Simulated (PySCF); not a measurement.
# C6H7FOSi: excited-state calculation

C6H7FOSi, SMILES O[SiH2]c1cccc(F)c1, computed with TDDFT PBE0/6-31G, vertical, gas phase, core orbitals frozen in the response (PySCF 2.14.0).

The geometry comes from this level: GFN2-xTB. It belongs to a series of runs on one base structure; here: PBE0/6-31G; 1 states.

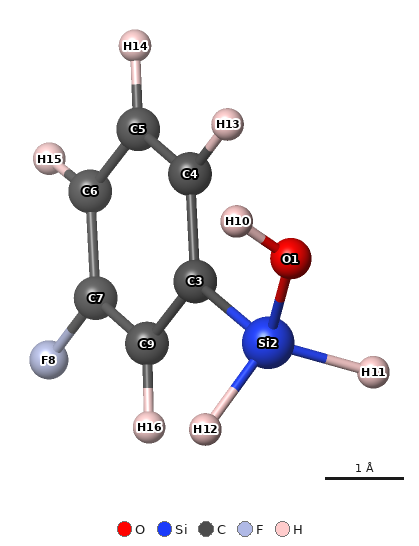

**Figure 1.** The input geometry (ball-and-stick view, seen at a tilt; atoms are numbered from 1 in the order of the input).

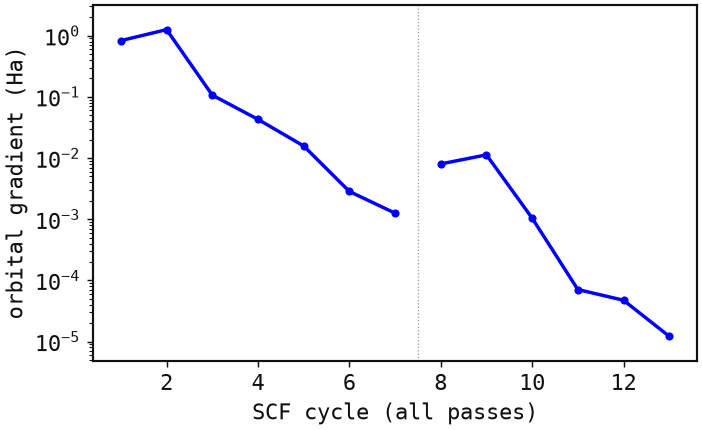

**Figure 2.** Convergence of the self-consistent field: orbital gradient against the SCF cycle. The dotted line marks the change from a coarse to the final integration grid. The first 7 cycles use a coarse grid, the final grid takes over at cycle 8, and the field converges after 13 cycles in all.

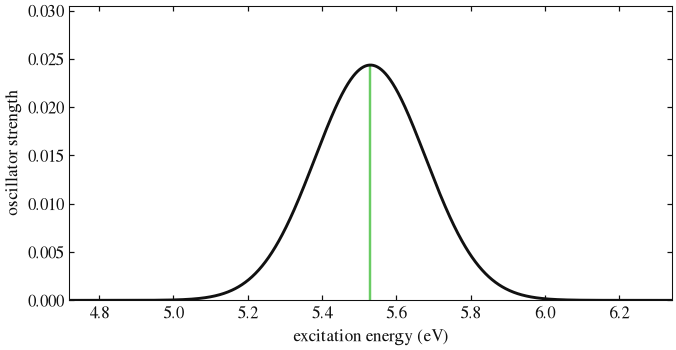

**Figure 3.** Computed excitations as sticks (degenerate states added up, dark ones marked on the axis), with a Gaussian envelope of 0.35 eV full width at half maximum, scaled to the tallest. Of the 1 states the lowest lies at 5.53 eV (f = 0.024); the strongest line is at 5.53 eV, or 224 nm (f = 0.024).

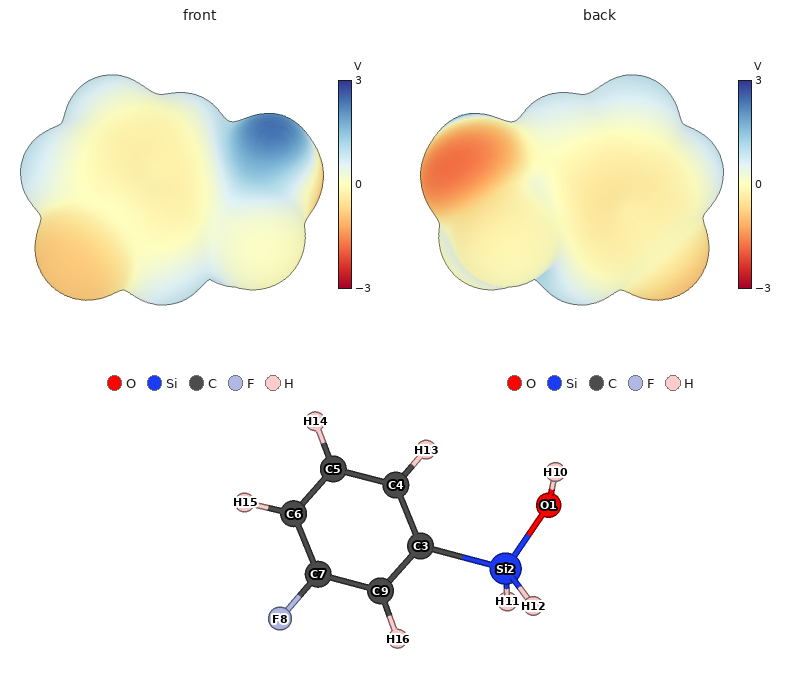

**Figure 4.** The molecular electrostatic potential painted on the density surface at 0.001 e/bohr³, seen at a tilt and from behind; the colour scale runs from red (negative) to blue (positive). The bare structure is drawn below in the same view. Its dipole moment is 1.90 D.

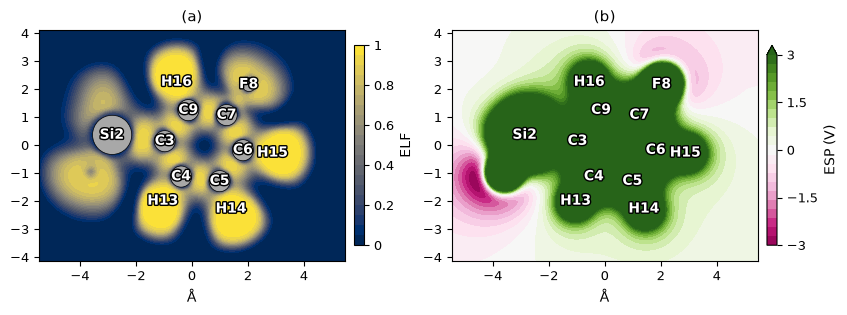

**Figure 5.** (a) electron localisation function; (b) electrostatic potential on the plane of atoms C5, C6 and H15. Grey discs, where drawn, cover atomic cores. C–F (1.35 Å): the ELF peaks at about 0.80 between the atoms, which marks a polar covalent bond. C–Si (1.89 Å): the ELF peaks at about 0.95 between the atoms, which marks localised, shared-pair bonding. C–H (1.08 Å): the ELF climbs to about 1 towards the hydrogen, as it does in any bond to H (a covalent bond by its length).

The input and output of the run follow.

Input file
```
{"job": {"kind": "uv", "xc": "PBE0", "basis": "6-31G", "nstates": 1, "ntriplets": 2, "tda": false}, "charge": 0, "multiplicity": 1}
O      3.202272     0.288122    -0.096954
Si     2.109817    -0.890793    -0.334577
C      0.343999    -0.248810    -0.101864
C      0.055820     1.113456    -0.106911
C     -1.238307     1.581213     0.040385
C     -2.286724     0.691252     0.195553
C     -1.999050    -0.661518     0.198750
F     -3.013091    -1.544373     0.352525
C     -0.712584    -1.139604     0.053641
H      3.264409     0.772785     0.721881
H      2.368559    -1.248179    -1.722001
H      2.313930    -1.991878     0.611139
H      0.862327     1.821384    -0.234030
H     -1.435563     2.643244     0.035514
H     -3.305057     1.027036     0.312022
H     -0.538355    -2.204391     0.063516
```

The first line tells a small driver script what to run in PySCF; the rest is the geometry in Å.

Run as:
```bash
OMP_NUM_THREADS=1 python <driver script> task.json out
```

Log
```
coarse grid: 14656 points
cycle   1  E = -696.6307743285  dE =  1.689e+00  |g| = 8.306e-01  |ddm| = 4.105e+00
cycle   2  E = -696.4613481913  dE =  1.694e-01  |g| = 1.257e+00  |ddm| = 2.186e+00
cycle   3  E = -696.7690237821  dE = -3.077e-01  |g| = 1.067e-01  |ddm| = 1.426e+00
cycle   4  E = -696.7716303211  dE = -2.607e-03  |g| = 4.288e-02  |ddm| = 1.831e-01
cycle   5  E = -696.7720417813  dE = -4.115e-04  |g| = 1.574e-02  |ddm| = 5.901e-02
cycle   6  E = -696.7721115852  dE = -6.980e-05  |g| = 2.844e-03  |ddm| = 2.153e-02
cycle   7  E = -696.7721136652  dE = -2.080e-06  |g| = 1.255e-03  |ddm| = 4.803e-03
final grid: 139592 points
cycle   8  E = -696.6993441326  dE = -1.999e-05  |g| = 8.015e-03  |ddm| = 2.359e-02
cycle   9  E = -696.6993326166  dE =  1.152e-05  |g| = 1.127e-02  |ddm| = 2.149e-02
cycle  10  E = -696.6993596110  dE = -2.699e-05  |g| = 1.041e-03  |ddm| = 1.306e-02
cycle  11  E = -696.6993598485  dE = -2.375e-07  |g| = 7.087e-05  |ddm| = 1.201e-03
cycle  12  E = -696.6993598496  dE = -1.062e-09  |g| = 4.733e-05  |ddm| = 1.582e-04
cycle  13  E = -696.6993598501  dE = -4.602e-10  |g| = 1.218e-05  |ddm| = 5.781e-05
converged SCF energy = -696.6993598501

Static polarisability (au): isotropic 77.341, principal 41.555 86.249 104.217

Singlet excitations
state   eV       nm        f      main configurations
  1   5.5304    224.2   0.02436   H->L 0.67, H-1->L+1 0.25

Triplet excitations (Tamm-Dancoff, eV): 4.2021 4.6769
```

Results in brief

| quantity | value |
| --- | --- |
| outcome | converged |
| total energy | −696.699360 hartree |
| HOMO | −7.26 eV |
| LUMO | −0.56 eV |
| dipole moment | 1.90 D |
| mean polarisability | 77.34 a.u. |
| lowest singlet excitation | 5.53 eV |
| hardware | 1 CPU thread, shared host |
| wall time | 17 s |
| peak memory | 0.56 GiB |

Settings chosen away from the usual ones: PBE0/6-31G; 1 states.

Hardware used: one thread of Arm Neoverse V1. The machine was shared with other jobs.
